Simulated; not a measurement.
**Lattice dynamics of NiTe2 monolayer (1T)**

Wanted: phonon frequencies of NiTe2 monolayer (1T) and what follows from them.

Method: DFT PBEsol, scalar-relativistic, plane waves, PAW; PAW set soft_1.

### Step 1. Set-up

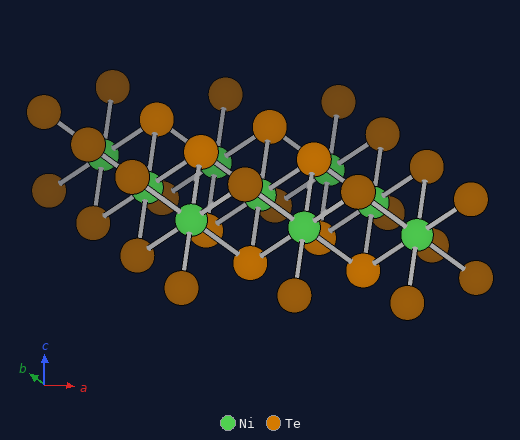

The starting structure, seen slightly off an axis (nickel green, tellurium orange). 2×2×1 cells are drawn. Some periodic images of atoms are drawn too.

The cell holds 3 atoms: 1 Ni and 2 Te. Its edges and angles: a = 3.680 Å, b = 3.680 Å, c = 20.000 Å, α = 90.0°, β = 90.0°, γ = 120.0°. It derives from NiTe2. Vacuum lies along c.

### Step 2. Coarse relaxation

A rough relaxation comes first, because large forces or stress need no tight tolerances yet.

The program solves this slab on a cell height of its own, 30.4 Å, in place of the one typed.

input.yaml

```yaml
crystal:
  lattice:
    - [3.68, 0.0, 0.0]
    - [-1.84, 3.18697, 0.0]
    - [0.0, 0.0, 20.0]
  atoms:
    - { symbol: Ni, position: [0.0, 0.0, 0.5] }
    - { symbol: Te, position: [0.333333, 0.666667, 0.5828] }
    - { symbol: Te, position: [0.666667, 0.333333, 0.4172] }
  periodic: [true, true, false]
kpoints:
  mp_grid: { grid: [6, 6, 1] }
hamiltonian:
  xc: pbesol
  pseudopotentials: { kind: paw, paw: { folder: soft_1 }, xc_functional: pbe }
scf:
  occupations: { method: gaussian, width: 0.1 }
output:
  forces: true
  stress: true
  eigenvalues: true
relax:
  adjacent_minimum: "off"
  f_tol: 0.05
  max_steps: 80
  cell: { stress_2d_tol: 0.02 }
```

Launch:

```bash
> dft run input.yaml --threads 8 --pin off --max-ram 16384MiB --backend cpu --events-out ev --progress --plain --runs-dir out
```

Numbers of over 12 decimals in the logs are rounded to 6 here.

What it wrote:

```text
[...]
F+E_penalty+E_count = -19608.49083593 eV   max|allowed force component| = 3.345e-4 eV/Å   (the final SCF, on the basis selected at the relaxed cell)
  cell:  # Å, volume = 341.2906 Å³
    - [3.599057, 0.0, 0]
    - [-1.799528, 3.116875, 0]
    - [0, 0, 30.424]
  atoms:
    - { symbol: Ni, position: [0, 0, 0.328688] }
    - { symbol: Te, position: [0.333333, 0.666667, 0.376750] }
    - { symbol: Te, position: [0.666667, 0.333333, 0.280626] }
[key lines of the parts left out:]
SCF converged after 10 iterations
Free energy (F): -19608.490836 eV
Fermi energy:    -4.487918 eV
P = ½ c Tr σ = 0.0024 N/m
```

The job ended after 9.4 s (8 threads of Arm Neoverse V2, shared host; peak memory 0.75 GiB).

This run has no spin polarisation, although Ni can carry a moment.

The steps of the relaxation:

```tsv
step	energy less that of the first step (eV)	largest force component (eV/Å)	volume (Å³)
1	0.0000	1.5730	356.81
2	-0.4258	0.2410	350.59
3	-0.4375	0.1193	344.26
4	-0.4399	0.0312	343.33
5	-0.4399	0.0701	339.82
6	-0.4406	0.0001	341.62
7	-0.4407	0.0005	341.29
8*	-0.4397	0.0003	341.29
```

Relaxation steps marked * repeat the geometry before them on a plane-wave basis chosen anew for their cell, so energy and pressure can jump there. Relaxation step 5 was tried and not accepted.

Forces are held to the 12 operations that the run works with; a distortion that breaks them can't arise in this run.

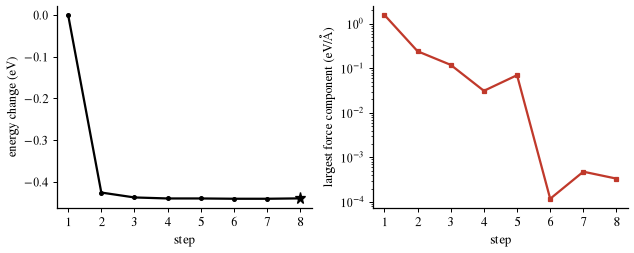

Energy and largest force along the relaxation. Stars mark steps on a basis chosen anew.

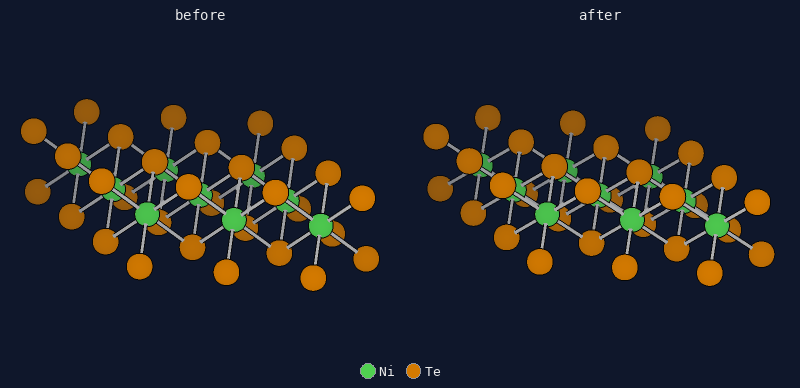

The structure before and after the relaxation, drawn at the same scale.

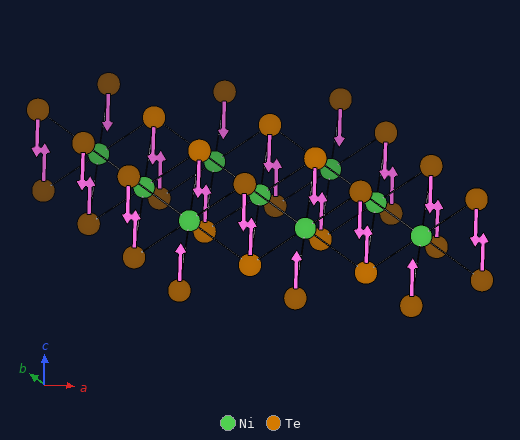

Displacements in the relaxation, exaggerated, measured against the changing cell; the longest in the cell stands for 0.19 Å. 2×2×1 cells are drawn. Some periodic images of atoms are drawn too.

```tsv
cell as run	before	after	change
a (Å)	3.680	3.599	-2.2 %
b (Å)	3.680	3.599	-2.2 %
```

The atoms that moved most (Å, along periodic axes as changes of fractional coordinates times the final cell, across vacuum about the mean position):

```tsv
atom	dx	dy	dz	length
Te3	0.000	0.000	0.194	0.194
Te2	0.000	0.000	-0.194	0.194
```

The relaxed structure:

```
Ni Te
1.0
     3.59906    0.00000    0.00000
    -1.79953    3.11687    0.00000
     0.00000    0.00000   30.42400
Ni Te
1 2
Direct
  0.00000 0.00000 0.32869
  0.33333 0.66667 0.37675
  0.66667 0.33333 0.28063
```

This step gave:

| Property | Result |
| --- | --- |
| gap on the k-mesh | 0 eV |
| area per atom | 3.739 Å² |

The relaxation ends with a largest force component of 3.3e-4 eV/Å.

### Step 3. Relaxation

The cell and atoms are relaxed, since residual forces and stress would shift the frequencies.

input.yaml

```yaml
crystal:
  lattice:
    - [3.5990567079, 0.0, 0.0]
    - [-1.7995283539, 3.1168745387, 0.0]
    - [0.0, 0.0, 30.424]
  atoms:
    - { symbol: Ni, position: [0.0, 0.0, 0.328687878] }
    - { symbol: Te, position: [0.3333333333, 0.6666666667, 0.3767498852] }
    - { symbol: Te, position: [0.6666666667, 0.3333333333, 0.2806258708] }
  periodic: [true, true, false]
kpoints:
  mp_grid: { grid: [15, 15, 1] }
hamiltonian:
  xc: pbesol
  pseudopotentials: { kind: paw, paw: { folder: soft_1 }, xc_functional: pbe }
scf:
  occupations: { method: gaussian, width: 0.1 }
output:
  forces: true
  stress: true
  eigenvalues: true
  write_density: true
  write_potential: true
  elf: true
  volumetric_format: npy
relax:
  adjacent_minimum: "off"
  f_tol: 0.005
  max_steps: 80
  cell: { stress_2d_tol: 0.02 }
```

What it wrote:

```text
[...]
Crystal: 3 atoms, lattice volume = 341.291 Å³
Basis set: ecut = 420 eV, 6545 PW (Γ), exchange–correlation on 50×50×432 points (8 copies of the dense FFT grid, shifted against one another)
Bands: 30, of which v1, the nominal top of the filled ones, is band 25 counted from 1 (24 counted from 0)
Symmetry: 12 space group operations
[...]
k-points: 27 of 225
[...]
SCF iter   1: F=—  HF=-19610.468966 eV  |F-HF|=—  |Δ(HF+E_count)|=         —  Δρ=5.77e-2  dr2=1.45e1  ethr=3.10e-3  ⟨swp⟩=17.0  Hψ=6182  notcnv=0
[...]
SCF iter  12: F=-19608.559016 eV  HF=-19608.559016 eV  |F-HF|=4.79e-9  |Δ(HF+E_count)|=   2.31e-9  Δρ=1.60e-6  dr2=4.76e-9  ethr=8.25e-11  ⟨swp⟩=12.3  Hψ=6552  notcnv=0
SCF 1 converged in 12 iterations: F = -19608.559016 eV  dr2 = 4.76e-9
[...]
relax step   1: F+E_penalty+E_count = -19608.55901646 eV  Δ(F+E_penalty+E_count) = +0.000e0 eV  max|allowed force component| = 1.869e-1 eV/Å  Δτ_max = 0.0000 Å  P = +0.312 N/m  Ω = 341.291 Å³  fix = [c, alpha, beta]  reactions: c +0.000 N/m  (12 SCF iters, dr2 threshold 1.00e-7 eV, accepted)
Crystal: 3 atoms, lattice volume = 347.944 Å³
Basis set: ecut = 420 eV, 6701 PW (Γ), exchange–correlation on 50×50×432 points (8 copies of the dense FFT grid, shifted against one another)
[...]
SCF iter  10: F=-19608.577166 eV  HF=-19608.577166 eV  |F-HF|=1.90e-9  |Δ(HF+E_count)|=   1.39e-8  Δρ=3.86e-8  dr2=4.42e-12  ethr=2.71e-12  ⟨swp⟩=10.7  Hψ=5684  notcnv=0
SCF 2 converged in 10 iterations: F = -19608.577166 eV  dr2 = 4.42e-12
relax step   2: F+E_penalty+E_count = -19608.57716598 eV  Δ(F+E_penalty+E_count) = -1.815e-2 eV  max|allowed force component| = 1.029e-2 eV/Å  Δτ_max = 0.0530 Å  P = +0.895 N/m  Ω = 347.944 Å³  energy of the carried Pulay correction = -3.883e-4 eV  fix = [c, alpha, beta]  reactions: c +0.000 N/m  (10 SCF iters, dr2 threshold 3.00e-7 eV, accepted)
Crystal: 3 atoms, lattice volume = 368.054 Å³
Basis set: ecut = 420 eV, 7265 PW (Γ), exchange–correlation on 50×50×432 points (8 copies of the dense FFT grid, shifted against one another)
[...]
SCF iter   8: F=-19608.561320 eV  HF=-19608.561320 eV  |F-HF|=5.73e-8  |Δ(HF+E_count)|=   5.06e-7  Δρ=5.98e-6  dr2=9.18e-8  ethr=6.00e-10  ⟨swp⟩=21.7  Hψ=8403  notcnv=0
SCF 3 converged in 8 iterations: F = -19608.561320 eV  dr2 = 9.18e-8
relax step   3: F+E_penalty+E_count = -19608.56131986 eV  Δ(F+E_penalty+E_count) = +1.585e-2 eV  max|allowed force component| = 3.391e-1 eV/Å  Δτ_max = 0.1053 Å  P = +0.651 N/m  Ω = 368.054 Å³  energy of the carried Pulay correction = -1.518e-3 eV  fix = [c, alpha, beta]  (8 SCF iters, dr2 threshold 3.00e-7 eV, rejected (line search))
[...]
relax step   4: F+E_penalty+E_count = -19608.58432857 eV  Δ(F+E_penalty+E_count) = -7.163e-3 eV  max|allowed force component| = 7.911e-2 eV/Å  Δτ_max = 0.0357 Å  P = +0.049 N/m  Ω = 357.703 Å³  energy of the carried Pulay correction = -9.444e-4 eV  fix = [c, alpha, beta]  reactions: c +0.000 N/m  (13 SCF iters, accepted)
[...]
relax step   5: F+E_penalty+E_count = -19608.58525755 eV  Δ(F+E_penalty+E_count) = -9.290e-4 eV  max|allowed force component| = 1.421e-2 eV/Å  Δτ_max = 0.0107 Å  P = +0.062 N/m  Ω = 356.097 Å³  energy of the carried Pulay correction = -8.540e-4 eV  fix = [c, alpha, beta]  reactions: c +0.000 N/m  (5 SCF iters, dr2 threshold 3.00e-7 eV, accepted)
[...]
relax step   6: F+E_penalty+E_count = -19608.58527271 eV  Δ(F+E_penalty+E_count) = -1.516e-5 eV  max|allowed force component| = 2.038e-4 eV/Å  Δτ_max = 0.0009 Å  P = +0.004 N/m  Ω = 356.306 Å³  energy of the carried Pulay correction = -8.657e-4 eV  fix = [c, alpha, beta]  reactions: c +0.000 N/m  (7 SCF iters, dr2 threshold 1.26e-8 eV, accepted)
[...]
SCF iter   9: F=-19608.586174 eV  HF=-19608.586174 eV  |F-HF|=8.40e-10  |Δ(HF+E_count)|=   1.12e-9  Δρ=2.03e-8  dr2=8.74e-13  ethr=1.00e-12  ⟨swp⟩=16.0  Hψ=6430  notcnv=0
SCF 7 converged in 9 iterations: F = -19608.586174 eV  dr2 = 8.74e-13
relax step   7: F+E_penalty+E_count = -19608.58617411 eV  Δ(F+E_penalty+E_count) = -9.014e-4 eV  max|allowed force component| = 1.130e-4 eV/Å  Δτ_max = 0.0000 Å  P = +0.006 N/m  Ω = 356.306 Å³  fix = [c, alpha, beta]  reactions: c +0.000 N/m  stress off target by 5.52e-3 N/m on what of the cell is left free  SCF on the basis re-selected at this cell (its energy is not comparable with the rows above)  (9 SCF iters)
basis re-selected at this cell: Δ(F+E_penalty+E_count) = -9.014e-4 eV, ΔP = +0.002 N/m vs the last step (what re-selecting the basis moved, of the pressure what is left beyond the Pulay correction that the steps carried, after the strain that the cell walked since its last selection, with what the two solves' SCF thresholds leave and, on support functions, any second-order correction that the steps lacked; it is no m [...]
WARN: The output density's exchange-correlation potential varies sharply where the density is thin. Do not read a vacuum level from v_tot or v_xc, or from such a field of the output density. On a cell that repeats whose density bears no net charge and no dipole along the vacuum's axis use v_es (v_loc + v_h of the components); under efield.dipole_correction with no amplitude use v_es + v_field, which holds any externa [...]
SCF converged after 9 iterations
Free energy (F): -19608.586174 eV
[...]
Internal energy: -19608.577465 eV  (E = F + TS)
E sigma→0 (E₀):  -19608.581819 eV
Entropy (-TS):   -0.008709 eV (-2.903 meV/atom)
Fermi energy:    -4.532218 eV
[...]
--- Forces (eV/Å), atoms counted from 1 ---
  atom   1  Ni     0.00000000     0.00000000     0.00000000
  atom   2  Te    -0.00000000     0.00000000    -0.00011302
  atom   3  Te     0.00000000    -0.00000000     0.00011302
  max |Σ_I F_I| component: 4.63e-18 eV/Å
--- 2D stress c σ (N/m, compression-positive) ---
        0.005520      -0.000000      -0.000000
       -0.000000       0.005520       0.000000
       -0.000000       0.000000       0.000000
  P = ½ c Tr σ = 0.0055 N/m
--- Band table (eV; the first three rows and the last of 27) ---
  k-point 0: bands = [... 21 lower, -6.4130, -5.5326, -3.8350, -3.8350, -2.6376, -2.6376, -0.6598 (-0.6613°), -0.3437, ... 1 higher]
  k-point 1: bands = [... 21 lower, -6.4398, -5.4497, -4.2325, -3.9760, -2.9888, -2.6593, -0.5774 (-0.5790°), -0.2714, ... 1 higher]
  k-point 2: bands = [... 21 lower, -6.5322, -5.2719, -5.0120, -4.3339, -3.7085, -2.7258, -0.3686 (-0.3703°), -0.1060, ... 1 higher]
  k-point 26: bands = [... 21 lower, -7.5497, -6.8484, -6.2550, -6.2550, -4.2799, -4.2799, -0.2192, 1.8106, ... 1 higher]
  ° read free of the cell's end (the report's vacuum.weakly_bound_levels)
--- Relaxed structure (6 steps of the walk, 5 accepted, 1 SCFs on fresh bases) ---
[...]
cell:  # Å, volume = 356.3059 Å³
    - [3.677376, -2.949571744454564e-11, 0]
    - [-1.838688, 3.184701, 0]
    - [0, 0, 30.424]
  atoms:
    - { symbol: Ni, position: [0, 0, 0.328688] }
    - { symbol: Te, position: [0.333333, 0.666667, 0.374216] }
    - { symbol: Te, position: [0.666667, 0.333333, 0.283160] }
```

The job ended after 25 s (8 threads; peak memory 1.1 GiB).

The steps of the relaxation:

```tsv
step	energy less that of the first step (eV)	largest force component (eV/Å)	volume (Å³)
1	0.0000	0.1869	341.29
2	-0.0181	0.0103	347.94
3	-0.0023	0.3391	368.05
4	-0.0253	0.0791	357.70
5	-0.0262	0.0142	356.10
6	-0.0263	0.0002	356.31
7*	-0.0272	0.0001	356.31
```

Relaxation steps marked * repeat the geometry before them on a plane-wave basis chosen anew for their cell, so energy and pressure can jump there. Relaxation step 3 was tried and not accepted.

Forces are held to the 12 operations that the run works with; a distortion that breaks them can't arise in this run.

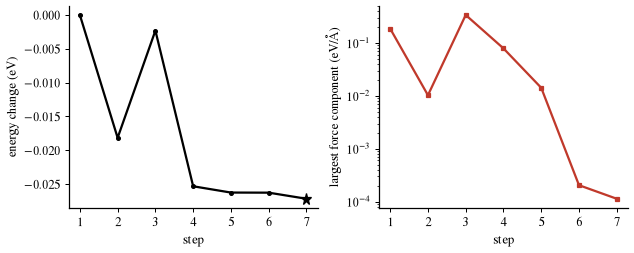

Energy and largest force along the relaxation. Stars mark steps on a basis chosen anew.

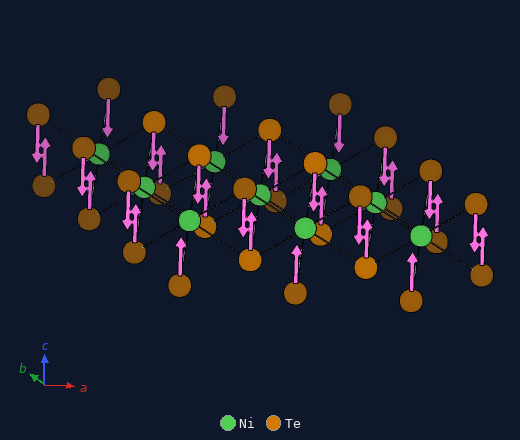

Displacements in the relaxation, exaggerated, measured against the changing cell; the longest in the cell stands for 0.08 Å. 2×2×1 cells are drawn. Some periodic images of atoms are drawn too.

```tsv
cell as run	before	after	change
a (Å)	3.599	3.677	+2.2 %
b (Å)	3.599	3.677	+2.2 %
```

The atoms that moved most (Å, along periodic axes as changes of fractional coordinates times the final cell, across vacuum about the mean position):

```tsv
atom	dx	dy	dz	length
Te3	0.000	0.000	0.077	0.077
Te2	0.000	0.000	-0.077	0.077
```

Final coordinates:

```xyz
3
Lattice="3.6774 0.0000 0.0000 -1.8387 3.1847 0.0000 0.0000 0.0000 30.4240" Properties=species:S:1:pos:R:3
Ni    0.0000    0.0000   10.0000
Te    0.0000    2.1231   11.3851
Te    1.8387    1.0616    8.6149
```

This step gave:

```
area per atom : 3.904 Å²
```

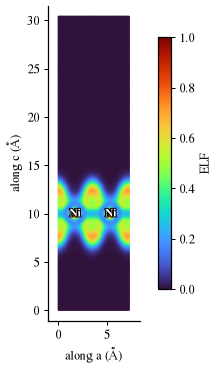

ELF in the ac plane at fractional y = 0.000, with atoms of Ni within 0.2 Å of it. It is the smooth field of the valence electrons, not physical close to the nuclei. The map starts off the cell's origin, so that atoms lie inside it.

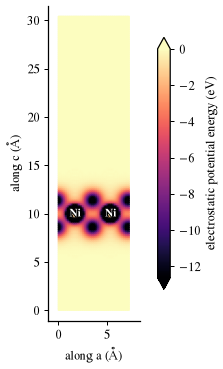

Electrostatic potential energy in the ac plane at fractional y = 0.000, with atoms of Ni within 0.2 Å of it. With pseudopotentials it is smooth inside the atoms' cores, unlike the true potential. The map starts off the cell's origin, so that atoms lie inside it.

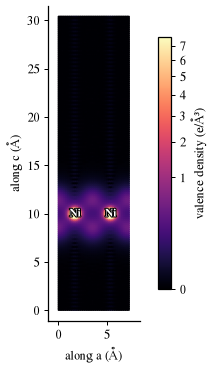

Valence density in the ac plane at fractional y = 0.000, with atoms of Ni within 0.2 Å of it. It is the smooth field of the valence electrons, not physical close to the nuclei. The map starts off the cell's origin, so that atoms lie inside it. The colour scale is stretched toward low values.

### Step 4. Relaxing to small forces for the phonons

Phonons need a cell at rest on their own settings, so the relaxation is repeated with tight tolerances on forces and stress, using the mesh and the filling of the phonon run that follows.

input.yaml

```yaml
crystal:
  lattice:
    - [3.677375954, 0.0, 0.0]
    - [-1.838687977, 3.1847009954, 0.0]
    - [0.0, 0.0, 30.424]
  atoms:
    - { symbol: Ni, position: [0.0, 0.0, 0.328687878] }
    - { symbol: Te, position: [0.3333333333, 0.6666666667, 0.374215523] }
    - { symbol: Te, position: [0.6666666667, 0.3333333333, 0.283160233] }
  periodic: [true, true, false]
kpoints:
  mp_grid: { grid: [18, 18, 1] }
hamiltonian:
  xc: pbesol
  pseudopotentials: { kind: paw, paw: { folder: soft_1 }, xc_functional: pbe }
scf:
  occupations: { method: methfessel_paxton, width: 0.2 }
output:
  forces: true
  stress: true
  eigenvalues: true
relax:
  adjacent_minimum: "off"
  f_tol: 0.001
  max_steps: 60
  cell: { stress_2d_tol: 0.002 }
```

What it wrote:

```text
[...]
Crystal: 3 atoms, lattice volume = 356.306 Å³
Basis set: ecut = 420 eV, 6965 PW (Γ), exchange–correlation on 50×50×432 points (8 copies of the dense FFT grid, shifted against one another)
Bands: 30, of which v1, the nominal top of the filled ones, is band 25 counted from 1 (24 counted from 0)
Symmetry: 12 space group operations
[...]
k-points: 37 of 324
[...]
° read free of the cell's end (the report's vacuum.weakly_bound_levels)
--- Relaxed structure (5 steps of the walk, 5 accepted, 1 SCFs on fresh bases) ---
[...]
cell:  # Å, volume = 360.9385 Å³
    - [3.701205, 0.0, 0]
    - [-1.850602, 3.205338, 0]
    - [0, 0, 30.424]
  atoms:
    - { symbol: Ni, position: [0, 0, 0.328688] }
    - { symbol: Te, position: [0.333333, 0.666667, 0.373528] }
    - { symbol: Te, position: [0.666667, 0.333333, 0.283848] }
[key lines of the parts left out:]
SCF converged after 10 iterations
Free energy (F): -19608.579886 eV
Fermi energy:    -4.508228 eV
P = ½ c Tr σ = 0.0010 N/m
```

The job ended after 24 s (8 threads; peak memory 1.1 GiB).

The steps of the relaxation:

```tsv
step	energy less that of the first step (eV)	largest force component (eV/Å)	volume (Å³)
1	0.0000	0.0401	356.31
2	-0.0011	0.0116	358.38
3	-0.0014	0.0321	360.88
4	-0.0015	0.0055	360.80
5	-0.0015	0.0000	360.94
6*	-0.0018	0.0000	360.94
```

Relaxation steps marked * repeat the geometry before them on a plane-wave basis chosen anew for their cell, so energy and pressure can jump there.

Forces are held to the 12 operations that the run works with; a distortion that breaks them can't arise in this run.

```tsv
cell as run	before	after	change
a (Å)	3.677	3.701	+0.6 %
b (Å)	3.677	3.701	+0.6 %
```

The atoms that moved most (Å, along periodic axes as changes of fractional coordinates times the final cell, across vacuum about the mean position):

```tsv
atom	dx	dy	dz	length
Te2	0.000	0.000	-0.021	0.021
Te3	0.000	0.000	0.021	0.021
```

Final coordinates:

```xyz
3
Lattice="3.7012 0.0000 0.0000 -1.8506 3.2053 0.0000 0.0000 0.0000 30.4240" Properties=species:S:1:pos:R:3
Ni    0.0000    0.0000   10.0000
Te    0.0000    2.1369   11.3642
Te    1.8506    1.0684    8.6358
```

This step gave:

- area per atom: 3.955 Å²

The largest force component left is 0.027 meV/Å, within the tolerances set.

[end of part 1 of 2]

[Logs are printed without paths, hosts, clocks, repeated set-up lines and the standing remarks that a program may print on its own settings, such as how far it seeks lower states.]

[Hosts, paths, dates, database ids (printed as entryN), source tags and the programs' standing remarks are cut or masked in the printed files.]
